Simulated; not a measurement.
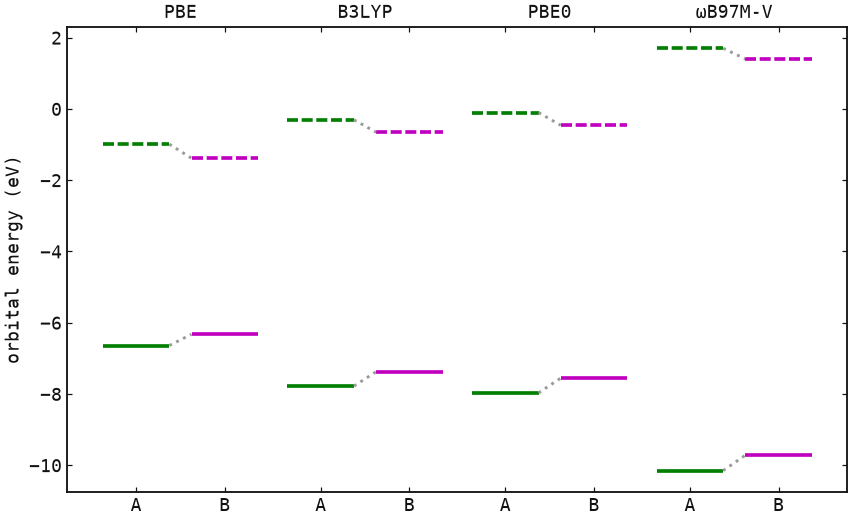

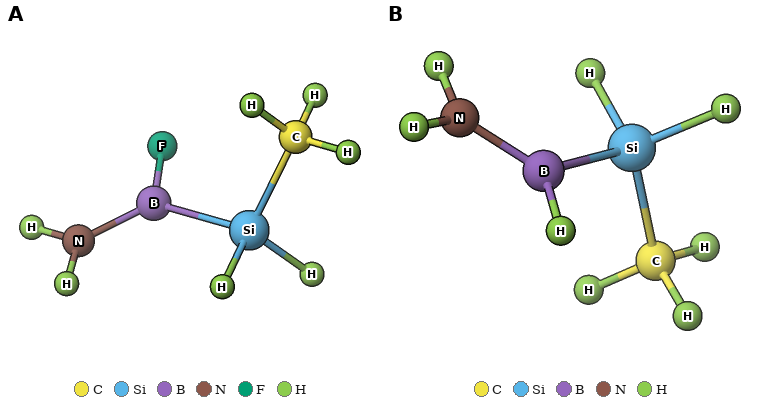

One change: A, CH₇BFNSi (SMILES C[SiH2]B(N)F), becomes B, CH₈BNSi (SMILES C[SiH2]BN). F on B is replaced by H. HOMO (solid) and LUMO (dashed) computed in def2-TZVPP at PBE0-D4/def2-TZVP geometries, both minima by their frequencies, gas phase. Empty levels above zero depend strongly on the basis.

> What does the change do to HOMO and LUMO?

PBE: the HOMO rises by 0.32 eV, the LUMO falls by 0.39 eV, and the separation goes from 5.65 to 4.94 eV. B3LYP: the HOMO rises by 0.40 eV, the LUMO falls by 0.35 eV, and the separation goes from 7.47 to 6.72 eV. PBE0: the HOMO rises by 0.42 eV, the LUMO falls by 0.36 eV, and the separation goes from 7.87 to 7.10 eV. ωB97M-V: the HOMO rises by 0.43 eV, the LUMO falls by 0.30 eV, and the separation goes from 11.85 to 11.12 eV.

> Do the functionals agree on the effect?

They agree on the direction for both levels; the HOMO shift lies between 0.32 and 0.43 eV and the LUMO shift between −0.39 and −0.30 eV, while the separations themselves differ by up to 6.2 eV between functionals.

Note: one conformer of each flexible molecule.
